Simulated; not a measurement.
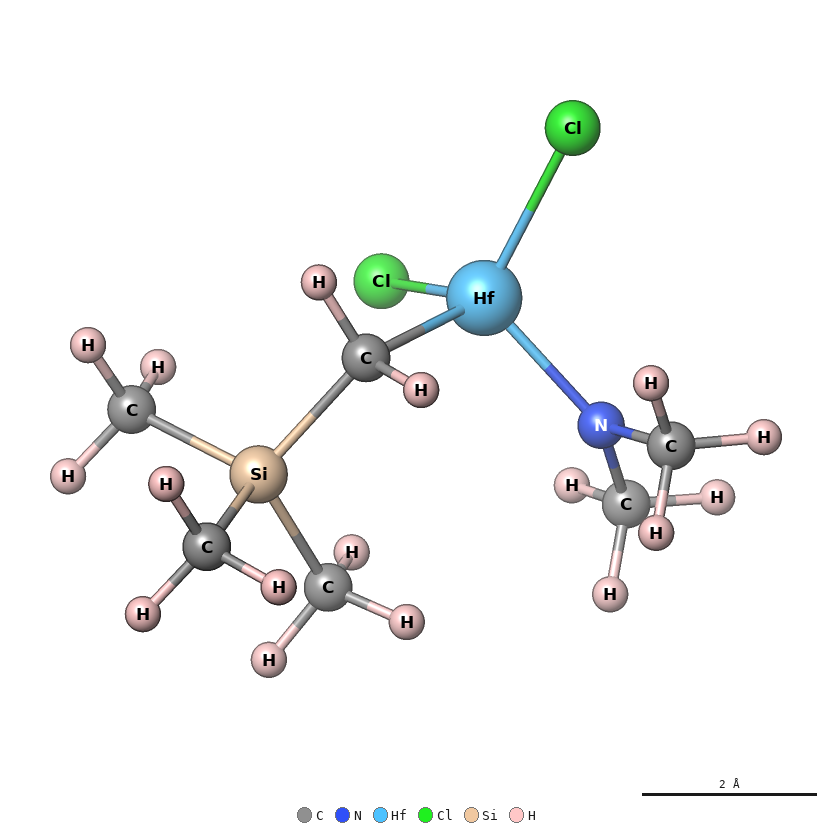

Distant atoms are faded towards the background colour. The species is neutral and a spin singlet. Computed geometry: PBE0-D4/def2-TZVP optimisation. No frequency run is at hand to confirm it as a minimum. Masses are those of the most abundant isotopes; constants are for the rigid equilibrium geometry.

Question: Classify the rotor and give the rotational constants (MHz).

Answer: An asymmetric top (C1): A = 639, B = 344, C = 326 MHz. Ray's parameter κ is −0.89, close to the prolate limit.

The PBE0-D4/def2-TZVP relaxation behind this (28 atoms in its input) took 46 s of wall time on one NVIDIA H100 GPU, with 11 threads of AMD EPYC 7R13. The host was shared with other jobs. The program was a development build.
